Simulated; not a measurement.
H4OSi···CH4···NH3

```json
{"atom": "Si", "x (Å)": "-0.5633", "y (Å)": "1.5179", "z (Å)": "-0.8579"}
{"atom": "C", "x (Å)": "2.3167", "y (Å)": "-1.3674", "z (Å)": "0.3361"}
{"atom": "H", "x (Å)": "-0.2282", "y (Å)": "0.3207", "z (Å)": "-1.6619"}
{"atom": "H", "x (Å)": "0.2823", "y (Å)": "1.6231", "z (Å)": "0.3530"}
{"atom": "H", "x (Å)": "-0.2514", "y (Å)": "2.7121", "z (Å)": "-1.7090"}
{"atom": "H", "x (Å)": "-2.2702", "y (Å)": "-0.2973", "z (Å)": "0.7476"}
{"atom": "O", "x (Å)": "-2.1896", "y (Å)": "1.6400", "z (Å)": "-0.5246"}
{"atom": "H", "x (Å)": "1.3167", "y (Å)": "-0.9378", "z (Å)": "0.2812"}
{"atom": "N", "x (Å)": "-1.3382", "y (Å)": "-0.6933", "z (Å)": "0.7688"}
{"atom": "H", "x (Å)": "2.8559", "y (Å)": "-0.9320", "z (Å)": "1.1774"}
{"atom": "H", "x (Å)": "2.2486", "y (Å)": "-2.4473", "z (Å)": "0.4700"}
{"atom": "H", "x (Å)": "2.8549", "y (Å)": "-1.1527", "z (Å)": "-0.5870"}
{"atom": "H", "x (Å)": "-2.6019", "y (Å)": "2.4089", "z (Å)": "-0.9199"}
{"atom": "H", "x (Å)": "-1.3851", "y (Å)": "-1.6309", "z (Å)": "0.3906"}
{"atom": "H", "x (Å)": "-1.0471", "y (Å)": "-0.7640", "z (Å)": "1.7355"}
```

The product side of a reaction path; geometry: PBE0-D4/def2-TZVP.

Theory: RKS PBE0-D4/def2-TZVPP.

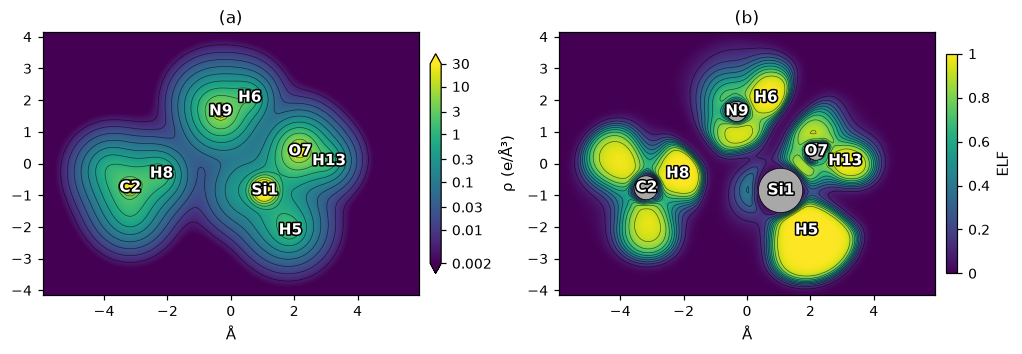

Figure 1. (a) electron density; (b) electron localisation function on the plane of atoms Si1, O7 and H13. Grey discs cover the atomic cores in the ELF map.

> Read the bonding off the picture.

- Atoms in the plane: Si, C, H, O and N.
- Si1···N9 (2.85 Å): the density falls to about 0.11 e/Å³ on the way; the ELF is about 0.10 at the midpoint.
- Si–O (1.66 Å): ρ is about 1.1 e/Å³ halfway; the ELF peaks at about 0.90 between the atoms: a shared but strongly polarised pair.
- O–H (0.96 Å): the density is about 3.8 e/Å³ at the midpoint; the ELF climbs to about 1 towards the hydrogen, as it does in any bond to H; an ordinary covalent bond to hydrogen.
- N–H (1.01 Å): ρ is about 2.9 e/Å³ halfway; the ELF climbs to about 1 towards the hydrogen: an ordinary covalent bond to hydrogen.
- C–H (1.09 Å): ρ is about 2 e/Å³ halfway; the ELF climbs to about 1 towards the hydrogen; an ordinary covalent bond to hydrogen.
- The ELF also peaks beside O7, away from the bonds: lone-pair regions.

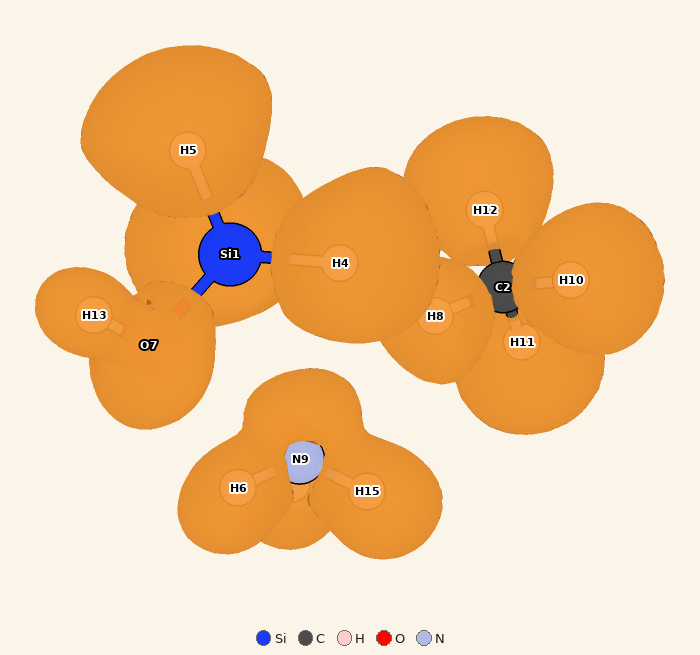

Figure 2. Isosurface of the electron localisation function at 0.75 (orange), seen at a tilt. Only the valence region is drawn (cores and ρ < 0.01 e/Å³ removed).

> Identify the bonds, lone pairs and shells in this picture.

The ELF exceeds this value in seven regions around hydrogen nuclei, one joined region spread over several atoms (H, N), in which their bonds and any lone pairs are merged and one joined region spread over several atoms (H, O), in which their bonds and any lone pairs are merged.

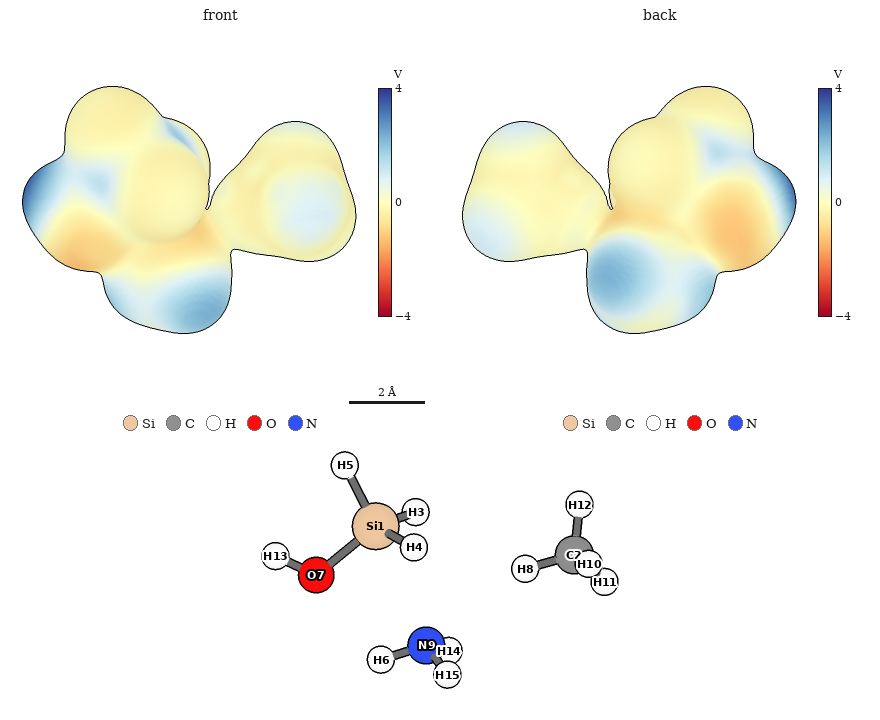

Figure 3. The molecular electrostatic potential painted on the density surface at 0.004 e/bohr³, seen from the front and from behind; red is negative and blue positive. The bare structure is drawn below in the same view.

> Where is the surface potential most negative and most positive?

The most negative region (about −1.2 V) lies over O7, the most positive (about +3.2 V) over H13. O7 is a likely acceptor of a hydrogen bond.

Time and hardware: a run of the PBE0-D4/def2-TZVPP calculation behind this (15 atoms in its input) took 1.9 s of wall time on 8 threads of Arm Neoverse V2. The command was `dft run in.yaml --threads 8 --pin off --events-out ev --progress --plain --max-ram 19148MiB`. The host was shared with other jobs. The program was a development build.
